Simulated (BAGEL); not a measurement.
# [SiPH4]− (SMILES [SiH2-]P): B3LYP/6-31G(d) (density fitting with qzvpp-jkfit, spherical functions)

What is the energy change on altering one bond length of [SiPH4]− at B3LYP/6-31G* (density fitting with qzvpp-jkfit, spherical functions)? 

The results are computed with BAGEL 1.2.2.

1 further run of the same task is left out (set aside as unsound or not needed).

## 1. The molecule

[SiPH4]− has 6 atoms, charge -1, and is taken as a singlet. SMILES: `[SiH2-]P`. The coordinates come from a GFN2-xTB relaxation. This is one conformer, not always the lowest.

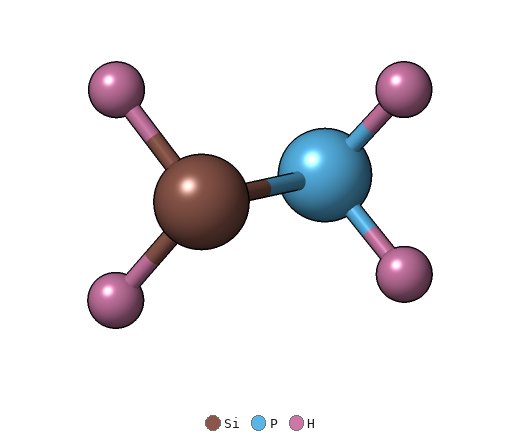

Viewed from a chosen angle; silicon brown, phosphorus blue, hydrogen pink.

## 2. A single-point energy at B3LYP/6-31G(d) (density fitting with qzvpp-jkfit, spherical functions)

calc.json

```json
{ "bagel": [

{
  "title": "molecule",
  "basis": "6-31gs.json",
  "df_basis": "qzvpp-jkfit",
  "angstrom": true,
  "geometry": [
    { "atom": "Si", "xyz": [       0.357650,      -1.019850,      -0.132620 ] },
    { "atom": "P", "xyz": [      -0.355230,       1.071380,       0.132600 ] },
    { "atom": "H", "xyz": [      -0.387090,      -1.600590,       1.036860 ] },
    { "atom": "H", "xyz": [      -0.642080,      -1.408110,      -1.185860 ] },
    { "atom": "H", "xyz": [       0.407400,       1.565440,      -0.899820 ] },
    { "atom": "H", "xyz": [       0.619350,       1.391730,       1.048840 ] }
  ]
},

{ "title": "ks", "xc_func": "b3lyp", "charge": -1 },

{ "title": "print", "file": "orbitals.molden", "orbitals": true }

]}
```

The basis set 6-31G* is read from a file made from the Basis Set Exchange's data (not shown).

The run is started by

```bash
$ BAGEL_NUM_THREADS=1 BAGEL calc.json > calc.out
```

The log of the run:

```text
* using 1 threads per process

  ===============================================================
  ===============================================================

  *** Geometry ***

  { "atom" : "Si", "xyz" : [      0.675861,     -1.927237,     -0.250615 ] },
  { "atom" : "P", "xyz" : [     -0.671287,      2.024615,      0.250578 ] },
  { "atom" : "H", "xyz" : [     -0.731494,     -3.024677,      1.959381 ] },
  { "atom" : "H", "xyz" : [     -1.213355,     -2.660942,     -2.240951 ] },
  { "atom" : "H", "xyz" : [      0.769874,      2.958253,     -1.700413 ] },
  { "atom" : "H", "xyz" : [      1.170402,      2.629989,      1.982020 ] },

  Number of auxiliary basis functions:      328

  Since a DF basis is specified, we compute 2- and 3-index integrals:
    o Being stored without compression. Storage requirement is 0.005 GB

  Number of basis functions:       44
  Number of electrons      :       33

    * METHOD: MOLECULE                             0.08

  *** Kohn-Sham DFT ***

    * Removing 8892 points whose weight is below 1.00e-10
    * Grid points: 80544

  === Nuclear Repulsion ===
    83.5745440871

       - DIIS with orbital gradients will be used.

  === KS iteration (b3lyp / 6-31gs.json) ===
      0       -620.45954459          0.15892409           0.14
      1       -626.89964162          0.08967468           0.11
      2       -622.07373477          0.16661890           0.09
      3       -631.89372201          0.07272658           0.09
      4       -632.81094266          0.03493425           0.09
      5       -633.18559650          0.01258893           0.09
      6       -633.23195378          0.00231598           0.09
      7       -633.23378482          0.00043617           0.09
      8       -633.23384423          0.00007655           0.09
      9       -633.23384594          0.00001575           0.09
     10       -633.23384601          0.00000473           0.09
     11       -633.23384602          0.00000064           0.09
     12       -633.23384602          0.00000038           0.09
     13       -633.23384602          0.00000005           0.09
     14       -633.23384602          0.00000001           0.09
     15       -633.23384602          0.00000000           0.09
    * SCF iteration converged.

    * Permanent dipole moment:
           (    0.264029,    -1.098644,    -0.128545) a.u.

    * METHOD: KS                                   1.81

    * METHOD: PRINT                                0.01

  ===============================================================
```

Run time: 2 s. Hardware: 1 thread of Arm Neoverse V1, shared host; peak memory 0.21 GiB.

## 3. The distorted shape, same level

input.json

```json
{ "bagel": [

{
  "title": "molecule",
  "basis": "6-31gs.json",
  "df_basis": "qzvpp-jkfit",
  "angstrom": "true",
  "geometry": [
    { "atom": "Si", "xyz": [    0.065287,   -1.115952,   -0.407482 ] },
    { "atom": "P", "xyz": [   -0.647593,    0.975278,   -0.142262 ] },
    { "atom": "H", "xyz": [   -0.679453,   -1.696692,    0.761998 ] },
    { "atom": "H", "xyz": [   -0.934443,   -1.504212,   -1.460722 ] },
    { "atom": "H", "xyz": [    0.115037,    1.469338,   -1.174682 ] },
    { "atom": "H", "xyz": [    0.619350,    1.391730,    1.048840 ] }
  ]
},
{ "title": "ks", "xc_func": "b3lyp", "charge": -1 },
{ "title": "print", "file": "orbitals.molden", "orbitals": "true" }

]}
```

The basis set 6-31G* is read from a file made from the Basis Set Exchange's data (not shown).

The run is started by

```bash
$ BAGEL_NUM_THREADS=1 BAGEL input.json > input.out
```

The log of the run:

```text
* using 1 threads per process

  ===============================================================
  ===============================================================

  *** Geometry ***

  { "atom" : "Si", "xyz" : [      0.123375,     -2.108844,     -0.770029 ] },
  { "atom" : "P", "xyz" : [     -1.223773,      1.843008,     -0.268836 ] },
  { "atom" : "H", "xyz" : [     -1.283980,     -3.206283,      1.439968 ] },
  { "atom" : "H", "xyz" : [     -1.765841,     -2.842549,     -2.760365 ] },
  { "atom" : "H", "xyz" : [      0.217388,      2.776646,     -2.219827 ] },
  { "atom" : "H", "xyz" : [      1.170402,      2.629989,      1.982020 ] },

  Number of auxiliary basis functions:      328

  Since a DF basis is specified, we compute 2- and 3-index integrals:
    o Being stored without compression. Storage requirement is 0.005 GB

  Number of basis functions:       44
  Number of electrons      :       33

    * METHOD: MOLECULE                             0.08

  *** Kohn-Sham DFT ***

    * Removing 8554 points whose weight is below 1.00e-10
    * Grid points: 80882

  === Nuclear Repulsion ===
    81.9478856580

       - DIIS with orbital gradients will be used.

  === KS iteration (b3lyp / 6-31gs.json) ===
      0       -620.42918005          0.15691687           0.14
      1       -626.81496651          0.08844847           0.11
      2       -620.76994977          0.16788319           0.09
      3       -631.71488410          0.07602700           0.09
      4       -631.92017836          0.04734605           0.09
      5       -633.06744580          0.02086533           0.09
      6       -633.20470585          0.00485783           0.09
      7       -633.20892700          0.00241452           0.09
      8       -633.21025752          0.00033501           0.09
      9       -633.21029850          0.00005668           0.09
     10       -633.21029938          0.00000650           0.09
     11       -633.21029939          0.00000357           0.09
     12       -633.21029939          0.00000110           0.09
     13       -633.21029939          0.00000043           0.09
     14       -633.21029939          0.00000011           0.09
     15       -633.21029939          0.00000005           0.09
     16       -633.21029939          0.00000002           0.09
     17       -633.21029939          0.00000000           0.10
    * SCF iteration converged.

    * Permanent dipole moment:
           (    0.471340,    -0.949614,     0.125965) a.u.

    * METHOD: KS                                   1.97

    * METHOD: PRINT                                0.01

  ===============================================================
```

Wall time 2.2 s (1 thread of Arm Neoverse V1, shared host); peak memory 0.21 GiB.

## 4. Results

Level: B3LYP/6-31G* (density fitting with qzvpp-jkfit, spherical functions).

```
                                                              quantity          value
                                             first shape: total energy  -633.23385 Eh
                                              first shape: HOMO energy        0.87 eV
                                              first shape: LUMO energy        5.96 eV
    first shape: HOMO–LUMO gap (to an unbound level, set by the basis)        5.09 eV
                                         distorted shape: total energy  -633.21030 Eh
                                          distorted shape: HOMO energy        0.76 eV
                                          distorted shape: LUMO energy        4.28 eV
distorted shape: HOMO–LUMO gap (to an unbound level, set by the basis)        3.51 eV
     energy change with the P2–H6 bond stretched from 1.375 to 1.788 Å       0.641 eV
```

With the P2–H6 bond stretched from 1.375 to 1.788 Å the energy rises by 0.64 eV (14.8 kcal/mol). The first shape isn't relaxed at this level, so the change isn't measured from a minimum. The HOMO (first shape) lies at positive energy, 0.87 eV; only total energies tell whether the electron is bound. The HOMO (distorted shape) lies at positive energy, 0.76 eV; only total energies tell whether the electron is bound.
